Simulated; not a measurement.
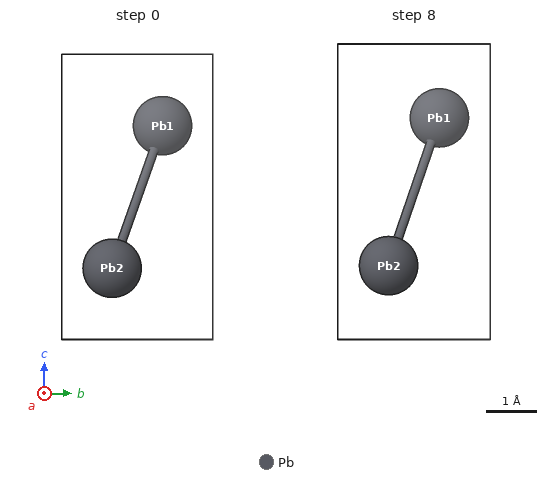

The structure of a crystal of Pb (built on the hcp type) (coarse preliminary run) before (left) and after (right) a relaxation, at one scale.

Style: ball-and-stick. Shown: the cell of the calculation, along the a axis.

All numbers below come from DFT PBE, scalar-relativistic, plane waves, PAW.

The input:
```yaml
crystal:
  lattice:
    - [3.4999338747, 0.0, 0.0]
    - [-1.7499669373, 3.031031647, 0.0]
    - [0.0, 0.0, 5.716558662]
  atoms:
    - { symbol: Pb, position: [0.3333333333, 0.6666666667, 0.75] }
    - { symbol: Pb, position: [0.6666666667, 0.3333333333, 0.25] }
basis:
  ecutwfc: 600
  ecutrho_ratio: 5
kpoints:
  mp_grid: { grid: [6, 6, 4] }
hamiltonian:
  xc: pbe
scf:
  occupations: { method: gaussian, width: 0.05 }
output:
  forces: true
  stress: true
  eigenvalues: true
relax:
  f_tol: 0.03
  max_steps: 60
  cell: { stress_tol: 0.3 }
```

> Describe what moved and what it gained.

The energy falls by 32.7 meV per cell of the calculation in 5 accepted moves (8 points after the start). All forces vanish by symmetry, so only the cell relaxes. The pressure goes from 2.69 to 0.21 GPa. The line search rejected the trial steps at points 4, 5 of the run. At 1 point the geometry stayed and the basis and grid were re-selected for the new cell (energy shift of less than 0.05 meV per cell of the calculation at most each time). No atom moves by more than 0.005 Å relative to the cell. The volume changes by +5.5 %, with a = b 3.500 → 3.530 Å (+0.9 %), c 5.717 → 5.926 Å (+3.7 %). Among the contacts that change: Pb1–Pb2 3.500 → 3.596 Å, Pb1–Pb1 3.500 → 3.530 Å. The space group stays P6_3/mmc (No. 194). The run took about 17 core-seconds on a shared host.
